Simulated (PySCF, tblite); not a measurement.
**C₆H₁₂AlF: geometry, infrared bands and NMR shifts**

Aim: predict the infrared bands and NMR shifts of C₆H₁₂AlF (`C=[C]([AlH][F])C(C)(C)C`).

The runs use tblite 0.8.0 and PySCF 2.14.0, with density-fitted response routines of our own; the level of theory stands in each step. All values are computed, except where a source is named. Atoms count from 0, in the outputs and in this text.

### 1 Starting geometry

20 atoms, charge 0, multiplicity 1; geometry from: force field or distance geometry start.

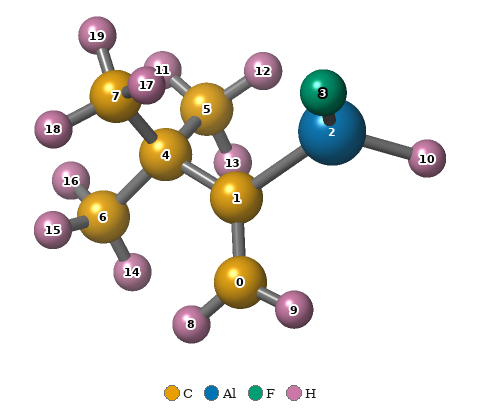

The starting geometry (carbon amber, aluminium blue, fluorine teal, hydrogen pink), atoms numbered.

### 2 Geometry optimisation with GFN2-xTB

What the job is given:

```
{"job": {"kind": "relax", "xc": "GFN2-xTB", "basis": "xTB"}, "charge": 0, "multiplicity": 1}
C      1.598700    -0.074000    -1.343600
C      0.966500     0.001800    -0.162200
Al     2.156000     0.130100     1.432000
F      2.703400    -1.368200     2.252300
C     -0.517400    -0.029800    -0.020800
C     -0.896200     1.279900     0.642800
C     -1.236600    -0.014900    -1.358100
C     -0.983400    -1.235400     0.734800
H      1.047100    -0.151700    -2.276100
H      2.690900    -0.049400    -1.371200
H      3.225000     1.336600     1.443600
H     -1.959400     1.362500     0.885100
H     -0.280300     1.500400     1.540000
H     -0.604500     2.063500    -0.116300
H     -0.823800     0.675900    -2.102700
H     -1.386300    -1.056900    -1.676900
H     -2.272400     0.381600    -1.139600
H     -0.159400    -1.807400     1.226100
H     -1.454900    -1.912900    -0.033600
H     -1.818000    -1.021100     1.441300
```

Command:

```
> OMP_NUM_THREADS=1 python probes_run.py task.json out
```

The driver reads the jobs from task.json and runs them one after another.

Standard output:

```text
step      E/eV     max force
  0    -674.58260    2.221
  1    -674.89178    1.597
  2    -675.04346    0.954
  3    -675.10503    1.054
  4    -675.19545    0.651
  5    -675.22398    0.432
  6    -675.25224    0.386
  7    -675.27600    0.455
  8    -675.29581    0.440
  9    -675.31274    0.344
 10    -675.32731    0.314
 11    -675.34240    0.340
 12    -675.35669    0.322
 13    -675.36761    0.296
 14    -675.37700    0.295
 15    -675.38724    0.277
 16    -675.39656    0.210
 17    -675.40282    0.186
 18    -675.40706    0.157
 19    -675.41157    0.186
 20    -675.41796    0.241
 21    -675.42576    0.218
 22    -675.43375    0.206
 23    -675.44206    0.269
 24    -675.45195    0.295
 25    -675.46375    0.313
 26    -675.47477    0.221
 27    -675.48193    0.183
 28    -675.48771    0.173
 29    -675.49454    0.262
 30    -675.50006    0.260
 31    -675.50639    0.278
 32    -675.51171    0.185
 33    -675.51892    0.162
 34    -675.52573    0.241
 35    -675.53387    0.222
 36    -675.53951    0.146
 37    -675.54255    0.108
 38    -675.54421    0.105
 39    -675.54617    0.105
 40    -675.54807    0.110
 41    -675.54954    0.085
 42    -675.55081    0.090
 43    -675.55242    0.106
 44    -675.55412    0.116
 45    -675.55548    0.083
 46    -675.55651    0.065
 47    -675.55738    0.070
 48    -675.55827    0.103
 49    -675.55920    0.104
 50    -675.56003    0.066
 51    -675.56077    0.063
 52    -675.56158    0.066
 53    -675.56267    0.105
 54    -675.56421    0.136
 55    -675.56621    0.128
 56    -675.56836    0.116
 57    -675.57038    0.099
 58    -675.57222    0.107
 59    -675.57334    0.149
 60    -675.57515    0.102
 61    -675.57658    0.075
 62    -675.57838    0.071
 63    -675.57916    0.075
 64    -675.58138    0.133
 65    -675.58381    0.155
 66    -675.58716    0.139
 67    -675.59004    0.123
 68    -675.59232    0.213
 69    -675.59263    0.202
 70    -675.59712    0.153
 71    -675.60028    0.132
 72    -675.60399    0.131
 73    -675.60794    0.111
 74    -675.61083    0.181
 75    -675.61553    0.279
 76    -675.62037    0.164
 77    -675.62967    0.309
 78    -675.63452    0.256
 79    -675.64094    0.212
 80    -675.65011    0.205
 81    -675.65734    0.246
 82    -675.66761    0.230
 83    -675.67673    0.136
 84    -675.68015    0.129
 85    -675.68353    0.169
 86    -675.68684    0.150
 87    -675.68993    0.122
 88    -675.69286    0.105
 89    -675.69428    0.104
 90    -675.69670    0.084
 91    -675.69805    0.086
 92    -675.69945    0.073
 93    -675.70089    0.087
 94    -675.70248    0.078
 95    -675.70378    0.078
 96    -675.70474    0.073
 97    -675.70561    0.069
 98    -675.70640    0.052
 99    -675.70693    0.067
100    -675.70723    0.035
101    -675.70742    0.027
102    -675.70764    0.028
103    -675.70791    0.035
104    -675.70820    0.038
105    -675.70847    0.036
106    -675.70870    0.033
107    -675.70888    0.033
108    -675.70904    0.032
109    -675.70922    0.025
110    -675.70941    0.030
111    -675.70958    0.026
112    -675.70972    0.029
113    -675.70982    0.030
114    -675.70992    0.029
115    -675.71006    0.030
116    -675.71022    0.025
117    -675.71035    0.022
118    -675.71046    0.022
119    -675.71057    0.024
120    -675.71069    0.021
121    -675.71077    0.017
122    -675.71080    0.010
```

Step by step: (not every step is listed)

```
step  energy from step 0 (eV)  largest force (eV/Å)
   0                   0.0000                2.2207
   1                  -0.3092                1.5966
   2                  -0.4609                0.9538
   3                  -0.5224                1.0540
   4                  -0.6129                0.6514
   5                  -0.6414                0.4322
   6                  -0.6696                0.3856
   7                  -0.6934                0.4550
   8                  -0.7132                0.4398
  18                  -0.8245                0.1566
  28                  -0.9051                0.1732
  38                  -0.9616                0.1053
  48                  -0.9757                0.1028
  58                  -0.9896                0.1071
  68                  -1.0097                0.2130
  78                  -1.0519                0.2558
  88                  -1.1103                0.1046
  98                  -1.1238                0.0519
 108                  -1.1264                0.0317
 117                  -1.1277                0.0224
 118                  -1.1279                0.0217
 119                  -1.1280                0.0244
 120                  -1.1281                0.0207
 121                  -1.1282                0.0172
 122                  -1.1282                0.0097
```

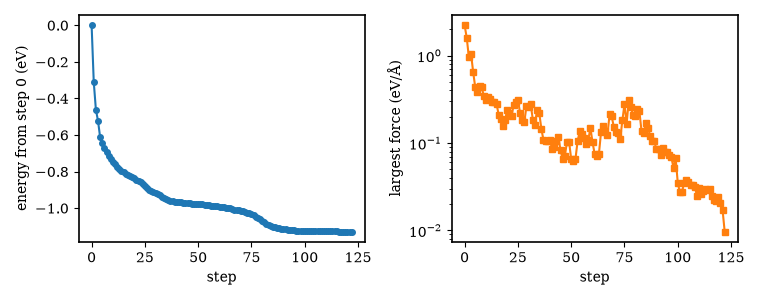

Energy and largest force along the relaxation.

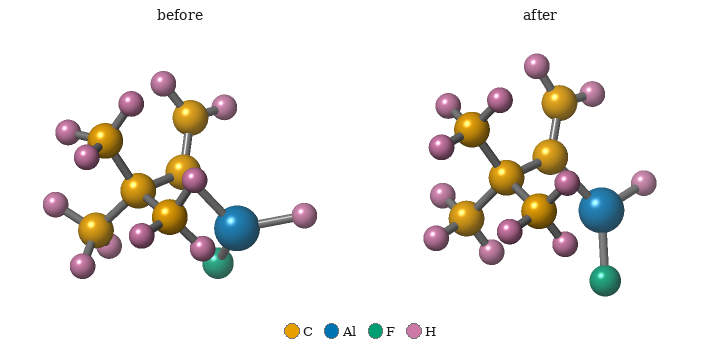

The geometry before (left) and after (right).

Close pairs (by a distance rule), those that changed most:

| bond | before (Å) | after (Å) | change (Å) |
| --- | --- | --- | --- |
| Al2–F3 | 1.794 | 1.653 | -0.141 |
| Al2–H10 | 1.612 | 1.533 | -0.079 |
| C6–H16 | 1.130 | 1.088 | -0.042 |
| C5–H13 | 1.129 | 1.089 | -0.041 |
| C7–H18 | 1.128 | 1.089 | -0.039 |
| C4–C7 | 1.497 | 1.532 | +0.035 |
| C7–H19 | 1.114 | 1.088 | -0.026 |
| C7–H17 | 1.117 | 1.094 | -0.023 |

The next job starts from the end point, and lists it.

### 3 Infrared spectrum with GFN2-xTB

What the job is given:

```
{"job": {"kind": "ir", "xc": "GFN2-xTB", "basis": "xTB"}, "charge": 0, "multiplicity": 1}
C      1.591984    -0.025404    -1.439726
C      0.948781    -0.005450    -0.275984
Al     2.210418    -0.024632     1.251306
F      1.895962    -0.039204     2.874055
C     -0.552009     0.012264    -0.081800
C     -0.880950     1.250751     0.757796
C     -1.342440     0.040349    -1.390308
C     -0.910389    -1.243543     0.719234
H      1.125275    -0.028496    -2.413496
H      2.676575    -0.038871    -1.438531
H      3.703099    -0.035999     0.902083
H     -1.933096     1.266567     1.034659
H     -0.278329     1.243785     1.670538
H     -0.653648     2.159698     0.203516
H     -1.094827     0.926592    -1.970469
H     -1.125625    -0.842608    -1.987320
H     -2.410147     0.056220    -1.179850
H     -0.321967    -1.270496     1.640552
H     -0.686877    -2.138891     0.141889
H     -1.966938    -1.251953     0.978819
```

Standard output:

```text
mode    cm-1     km/mol
  1      53.6      0.29
  2      91.1      0.88
  3      91.7      0.53
  4     148.3      0.25
  5     192.7     28.17
  6     209.8      0.24
  7     252.1      0.26
  8     268.9      0.01
  9     284.5      0.12
 10     305.4     15.73
 11     346.0      4.90
 12     369.5      0.38
 13     407.3     38.13
 14     446.1     15.32
 15     519.8     76.96
 16     580.8     12.40
 17     627.0    100.26
 18     722.6      1.89
 19     775.3     82.92
 20     810.0    140.58
 21     906.7     23.83
 22     912.5      6.41
 23     959.3      2.18
 24     961.9      0.07
 25     963.5      1.35
 26    1024.3      0.03
 27    1028.9      0.98
 28    1101.4     11.00
 29    1230.0     13.47
 30    1232.0     14.25
 31    1262.9      7.92
 32    1392.0      5.06
 33    1396.2      5.05
 34    1401.0      1.11
 35    1418.4      0.45
 36    1469.3      0.50
 37    1479.3      3.45
 38    1481.7      0.15
 39    1495.1      2.80
 40    1503.6      2.18
 41    1511.2      2.53
 42    1647.4      0.64
 43    1833.6    367.53
 44    2953.5      6.43
 45    2961.2     67.99
 46    3001.9     27.77
 47    3019.3     13.31
 48    3021.6      1.66
 49    3023.8     28.13
 50    3025.2      4.83
 51    3029.3     91.63
 52    3033.5     68.85
 53    3036.6     25.13
 54    3066.4     52.00
```

Which atoms move in the most intense modes:

```csv
cm⁻¹,km/mol,atoms
520,77.0,"C1 35 %, H10 30 %, Al2 11 %"
627,100.3,"H10 79 %, F3 14 %"
775,82.9,"F3 17 %, Al2 15 %, C1 12 %, C6 11 %"
810,140.6,"Al2 34 %, F3 26 %"
1834,367.5,H10 96 %
2961,68.0,"H17 62 %, H12 31 %"
3029,91.6,"H19 38 %, H11 32 %, H16 12 %"
3034,68.8,"H14 50 %, H15 24 %"
```

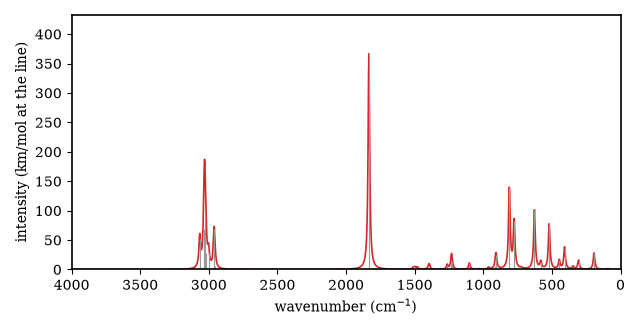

The infrared spectrum from these modes, unscaled. Lines are broadened to a width of 14 cm⁻¹ (Lorentzian).

### 4 Nuclear shieldings: PBE0/pcSseg-1

Settings changed since step 3:

```diff
@@ -1,2 +1,2 @@
-{"job": {"kind": "ir", "xc": "GFN2-xTB", "basis": "xTB"}, "charge": 0, "multiplicity": 1}
+{"job": {"kind": "nmr", "xc": "PBE0", "basis": "pcSseg-1"}, "charge": 0, "multiplicity": 1}
 C      1.591984    -0.025404    -1.439726
```

With the program's defaults for keys left out, this is: GIAO PBE0/pcSseg-1 NMR shielding, non-relativistic, gas phase.

Standard output:

```text
coarse grid: 16672 points
cycle   1  E = -577.4706915689  dE =  5.786e-01  |g| = 7.395e-01  |ddm| = 3.884e+00
cycle   2  E = -577.3638234168  dE =  1.069e-01  |g| = 1.116e+00  |ddm| = 1.370e+00
cycle   3  E = -577.5811113713  dE = -2.173e-01  |g| = 1.121e-01  |ddm| = 8.398e-01
cycle   4  E = -577.5835392697  dE = -2.428e-03  |g| = 3.195e-02  |ddm| = 1.042e-01
cycle   5  E = -577.5837653724  dE = -2.261e-04  |g| = 6.222e-03  |ddm| = 3.302e-02
cycle   6  E = -577.5837746808  dE = -9.308e-06  |g| = 2.273e-03  |ddm| = 8.935e-03
final grid: 155208 points
cycle   7  E = -577.6388638850  dE = -6.625e-05  |g| = 9.866e-03  |ddm| = 4.866e-02
cycle   8  E = -577.6388512314  dE =  1.265e-05  |g| = 1.209e-02  |ddm| = 2.116e-02
cycle   9  E = -577.6388900395  dE = -3.881e-05  |g| = 1.030e-03  |ddm| = 1.229e-02
cycle  10  E = -577.6388902086  dE = -1.691e-07  |g| = 4.085e-04  |ddm| = 1.090e-03
cycle  11  E = -577.6388902398  dE = -3.121e-08  |g| = 1.154e-04  |ddm| = 4.045e-04
cycle  12  E = -577.6388902429  dE = -3.081e-09  |g| = 4.086e-05  |ddm| = 1.501e-04
cycle  13  E = -577.6388902433  dE = -3.790e-10  |g| = 1.011e-05  |ddm| = 4.152e-05
converged SCF energy = -577.6388902433

GIAO shielding tensors (ppm)
atom      isotropic    diamagn.    paramagn.     s11        s22        s33       span
  0 C       51.605     253.276    -201.671    -71.882     57.400    169.298    241.180
  1 C        5.037     259.794    -254.756    -85.342    -36.708    137.162    222.504
  2 Al     385.159     795.978    -410.819    330.501    346.230    478.747    148.246
  3 F      306.561     469.951    -163.390    205.748    346.470    367.465    161.718
  4 C      148.141     241.958     -93.817    138.618    150.379    155.425     16.806
  5 C      151.372     249.470     -98.098    132.002    140.403    181.712     49.710
  6 C      161.115     247.241     -86.126    143.146    156.621    183.578     40.432
  7 C      151.451     249.474     -98.023    133.320    139.386    181.647     48.327
  8 H       25.160      32.325      -7.165     21.518     24.049     29.913      8.395
  9 H       25.747      30.618      -4.871     22.961     24.411     29.867      6.906
 10 H       27.151      29.489      -2.338     23.163     24.943     33.348     10.184
 11 H       30.514      31.719      -1.205     26.807     28.021     36.713      9.906
 12 H       30.368      32.355      -1.987     26.101     29.664     35.340      9.239
 13 H       30.766      31.759      -0.992     27.328     28.515     36.456      9.128
 14 H       30.607      31.553      -0.945     27.253     27.738     36.832      9.579
 15 H       30.576      31.594      -1.018     27.219     27.757     36.753      9.534
 16 H       30.554      30.842      -0.287     26.647     28.804     36.213      9.566
 17 H       30.373      32.328      -1.955     26.151     29.676     35.294      9.143
 18 H       30.816      31.782      -0.966     27.409     28.545     36.494      9.086
 19 H       30.530      31.726      -1.195     26.826     28.017     36.748      9.921
```

It took 74 s on 1 thread of Arm Neoverse N1, shared host; peak memory 0.9 GiB.

The references, computed at this level on geometries of the same kind, shield at (ppm): 1H TMS 31.72, 13C TMS 186.9, 19F CFCl3 170.9, 27Al AlH4- 490.0. Their shielding less the atom's gives the shift. The references are single molecules in the gas phase, so shifts against H2O, NH3, PH3, H3PO4 or CFCl3 are not on the usual liquid scales and can be off by tens of ppm. Shifts against hydride references such as AlH4− lie on their own scale. Atoms listed in one row are averaged.

| atoms | environment | σ (ppm) | δ (ppm) |
| --- | --- | --- | --- |
| C1 | fully substituted alkene carbon | 5.0 | 181.9 |
| C0 | terminal =CH2 carbon | 51.6 | 135.3 |
| C4 | allylic quaternary sp3 carbon | 148.1 | 38.8 |
| C5, C6, C7 | methyl carbon | 154.6 | 32.3 |
| H8 | hydrogen on a terminal =CH2 carbon | 25.16 | 6.56 |
| H9 | hydrogen on a terminal =CH2 carbon | 25.75 | 5.97 |
| H10 | hydrogen on an aluminium bonded to C, F | 27.15 | 4.57 |
| H11, H12, H13, H14, H15 and 4 more | hydrogen on a methyl carbon | 30.57 | 1.15 |
| Al2 | aluminium bonded to C, F, H | 385.2 | 104.8 |
| F3 | fluorine bonded to Al | 306.6 | -135.6 |

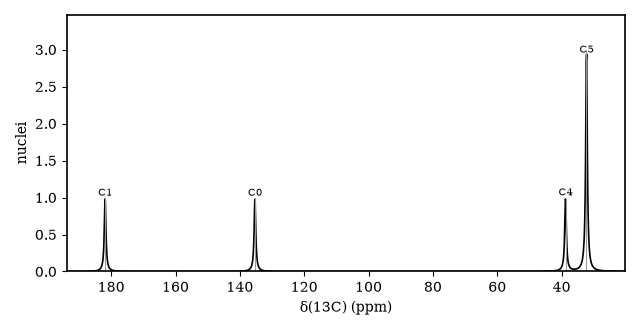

13C lines at the computed shifts, without couplings. Lines are broadened to a width of 0.60 ppm (Lorentzian).

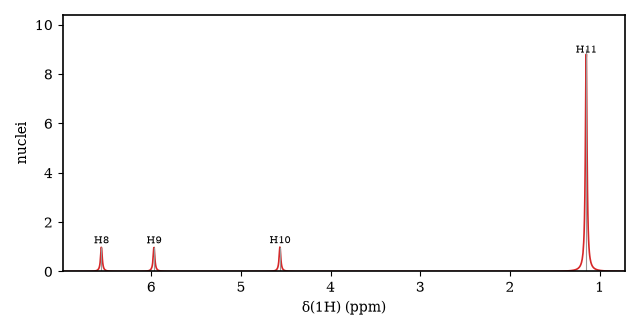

1H lines at the computed shifts, without couplings. Lines are broadened to a width of 0.02 ppm (Lorentzian).

The run also stored atomic charges by several schemes (e):

```csv
atoms,Mulliken,IAO,Hirshfeld,ESP fit
C0,-0.08,-0.29,-0.10,-0.39
C1,-0.48,-0.31,-0.13,-0.55
Al2,1.05,1.05,0.59,1.11
F3,-0.51,-0.57,-0.30,-0.49
C4,-0.54,0.05,0.02,0.89
"C5, C6, C7",-0.15,-0.41,-0.12,-0.61
```

Mulliken charges:

C0 -0.08; C1 -0.48; Al2 1.05; F3 -0.51; C4 -0.54; C5 -0.16; C6 -0.15; C7 -0.16; H8 0.11; H9 0.12; H10 -0.23; H11 0.11; H12 0.12; H13 0.11; H14 0.12; H15 0.12; H16 0.11; H17 0.12; H18 0.11; H19 0.11

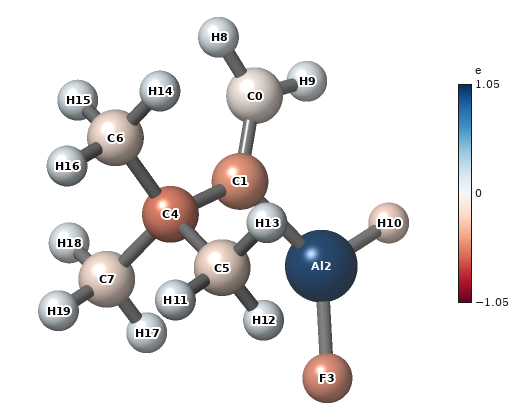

Mulliken charges, as colours on the atoms.

Mayer bond orders: C0–C1 1.98, C1–Al2 0.84, Al2–F3 0.83, C1–C4 0.88, C4–C5 1.01, C4–C6 1.05, C4–C7 1.01.

### 5 Summary of results

| quantity | value |
| --- | --- |
| strongest single infrared mode (GFN2-xTB) | 1834 cm⁻¹, 368 km/mol |
| zero-point energy (GFN2-xTB) | 100.5 kcal/mol |
| 13C shifts against TMS (PBE0/pcSseg-1, means over atoms taken as alike) | 181.9, 135.3, 38.8, 32.3 ppm |
| 1H shifts against TMS (PBE0/pcSseg-1, means over atoms taken as alike) | 6.56, 5.97, 4.57, 1.15 ppm |
| 27Al shifts against AlH4- (PBE0/pcSseg-1) | 104.8 ppm |
| 19F shifts against CFCl3 (PBE0/pcSseg-1) | -135.6 ppm |

In words: Over 122 steps the energy fell by 1.128 eV; of the close pairs, Al2–F3 changed most, 1.794 to 1.653 Å. No mode is imaginary among the 54: a minimum at this level. The strongest single mode, at 1834 cm⁻¹, moves mainly H10. Unscaled tight-binding wavenumbers are off by several per cent, some by more. Its intensities can rank the bands wrongly. At PBE0/pcSseg-1: Shielding is most anisotropic at C0 (span 241 ppm, paramagnetic term -202 ppm).
